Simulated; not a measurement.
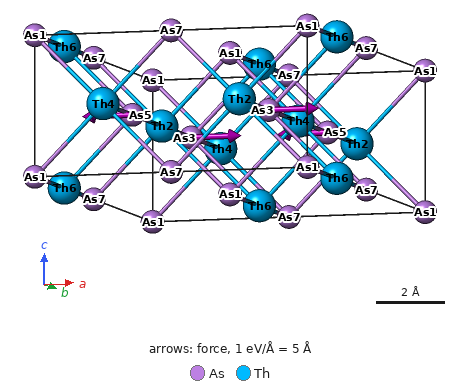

Starting geometry of a defect cell of composition Th$_{3}$As$_{4}$ (coarse preliminary run) with the computed forces as purple arrows. A ball-and-stick model of the conventional cell (2 times the calculation's cell), seen from a free direction. Lengths and directions refer to the drawn axes.

Case: one Th removed, atoms relaxed.

Computed with an electronic-structure code, DFT PBEsol, scalar-relativistic, plane waves, PAW.

Input file:
```yaml
crystal:
  lattice:
    - [0.0, 5.9454630876, 5.9454630876]
    - [5.9454630876, 0.0, 5.9454630876]
    - [2.9727315438, 2.9727315438, 0.0]
  atoms:
    - { symbol: As, position: [0.0, 0.0, 0.0] }
    - { symbol: Th, position: [0.25, 0.75, 0.5] }
    - { symbol: As, position: [0.0, 0.5, 0.0] }
    - { symbol: Th, position: [0.75, 0.25, 0.5] }
    - { symbol: As, position: [0.5, 0.0, 0.0] }
    - { symbol: Th, position: [0.75, 0.75, 0.5] }
    - { symbol: As, position: [0.5, 0.5, 0.0] }
basis:
  ecutwfc: 420
  ecutrho_ratio: 4
kpoints:
  mp_grid: { grid: [4, 4, 4] }
hamiltonian:
  xc: pbesol
scf:
  occupations: { method: gaussian, width: 0.05 }
output:
  forces: true
  stress: true
  eigenvalues: true
relax:
  f_tol: 0.03
  max_steps: 30
```

Command:
```bash
dft run input.yaml --threads 8 --pin off --max-ram 12288MiB --backend cpu --events-out ev --progress --plain --runs-dir out
```

Is this structure relaxed? If not, where do the atoms go?

It isn't relaxed: the largest force vector, on As atoms, is 0.31 eV/Å. The atoms end up moving mostly along the starting forces (cosine between the two patterns 0.99). The largest moves, 0.059 Å, are those of As3 and As5. As5 goes along −a. Th stays in place. The cell doesn't change. Near-neighbour distances that change, for instance: As3–Th6 2.973 → 2.931 Å, As1–Th6 2.973 → 2.984 Å. Among the angles between lasting bonds that change: Th2–As5–Th4 180.0° → 177.7°. Over 1 accepted move (2 points after the start) the energy falls by 19.9 meV per cell of the calculation. Largest force component: 0.22 eV/Å at the start, 0.012 eV/Å at the end. The line search rejected the trial step at point 1 of the run.

Limits of the set-up: the k-point mesh is coarse for a cell with partly filled bands; the periodic images lie only 4.2 Å apart, so the values are limited by the cell's size.

The PBEsol relaxation behind this (7 atoms in its input) took 7 s (wall time) on 8 threads of Arm Neoverse V2, with a peak memory of 1 GiB. The host was shared with other jobs. The program was a development build.
